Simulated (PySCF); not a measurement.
C$_{4}$H$_{8}$F$_{2}$Si$_{3}$

```yaml
atoms:
  - { symbol: C, position_ang: [3.4093, 0.5020, -0.9366] }
  - { symbol: C, position_ang: [2.5686, -0.0519, -0.2876] }
  - { symbol: C, position_ang: [1.5159, -0.7061, 0.4470] }
  - { symbol: F, position_ang: [1.2178, 0.0099, 1.5916] }
  - { symbol: F, position_ang: [1.9408, -1.9316, 0.9112] }
  - { symbol: Si, position_ang: [-0.1503, -0.9471, -0.5550] }
  - { symbol: C, position_ang: [-0.7411, 0.8413, -0.9634] }
  - { symbol: Si, position_ang: [-2.0107, 1.1945, 0.4577] }
  - { symbol: Si, position_ang: [-1.8475, -1.0794, 1.0607] }
  - { symbol: H, position_ang: [4.1523, 0.9848, -1.4985] }
  - { symbol: H, position_ang: [0.3040, -1.7318, -1.7139] }
  - { symbol: H, position_ang: [-1.2282, 0.8731, -1.9367] }
  - { symbol: H, position_ang: [0.0661, 1.5699, -1.0149] }
  - { symbol: H, position_ang: [-3.2733, 1.7253, -0.0764] }
  - { symbol: H, position_ang: [-1.5025, 2.2085, 1.3846] }
  - { symbol: H, position_ang: [-2.9608, -1.9713, 0.7007] }
  - { symbol: H, position_ang: [-1.4674, -1.4782, 2.4195] }
```

Geometry: GFN2-xTB.

Computed with PBE0/pcSseg-1, SCF density, gas phase, non-relativistic in PySCF 2.14.0.

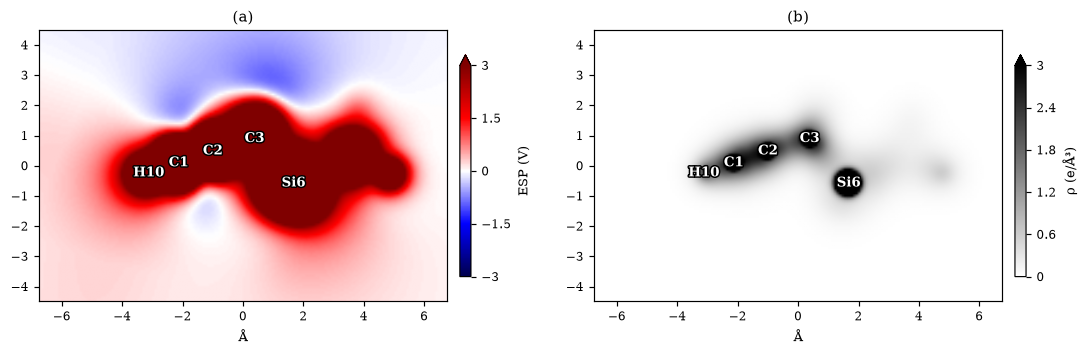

Figure 1. (a) electrostatic potential; (b) total electron density on the plane of atoms C2, C3 and Si6.

Q: Read the bonding off the picture.

A: The section cuts through C, Si and H sites. C–C (1.20 Å): ρ at the midpoint is about 2.7 e/Å³. C–H (1.05 Å): ρ is about 2.2 e/Å³ halfway. In this plane, outside the dense part of the molecule, the potential is most negative (−0.9 V) near F5, which lies off the plane.

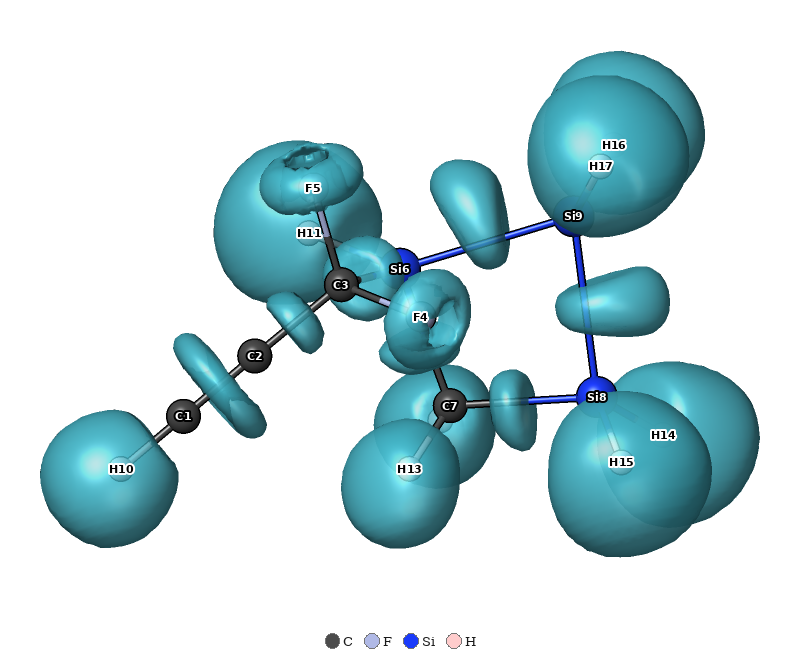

Figure 2. Isosurface of the electron localisation function at 0.85 (cyan), seen at a tilt. Only the valence region is drawn (cores and ρ < 0.01 e/Å³ removed).

Q: Describe the localisation domains.

A: The ELF exceeds this value in two regions between bonded C–C atoms (shared pairs), three regions between bonded C–Si atoms (shared pairs), two regions between bonded Si–Si atoms (shared pairs), eight regions around hydrogen nuclei and two regions wrapped around F (its lone pairs, merged into a ring or cap). Along the contacts the grid gives the following. C–C (1.20 Å): the ELF peaks at about 0.85 between the atoms: a short, multiple covalent bond. C–F (1.38 Å): the ELF peaks at about 0.85 between the atoms: a polar covalent bond.

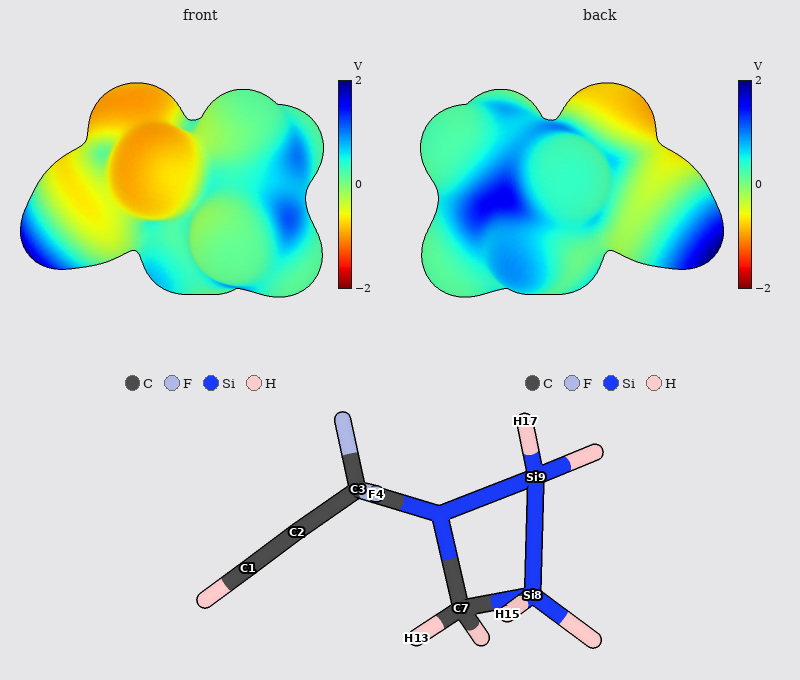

Figure 3. The electrostatic potential painted on the density surface at 0.002 e/bohr³, seen from the front and from behind; the colour scale runs from red (negative) to blue (positive). The bare structure is drawn below in the same view.

Q: Where is the surface potential most negative and most positive?

A: The most negative region (about −1.0 V) lies over F4 and F5, the most positive (about +1.9 V) over H10.

Cost: the PBE0/pcSseg-1 NMR shielding run behind this (17 atoms in its input) took 56 s of wall time on one thread of Arm Neoverse V2, with a peak memory of 0.96 GiB. The host was shared, so the time is rough.
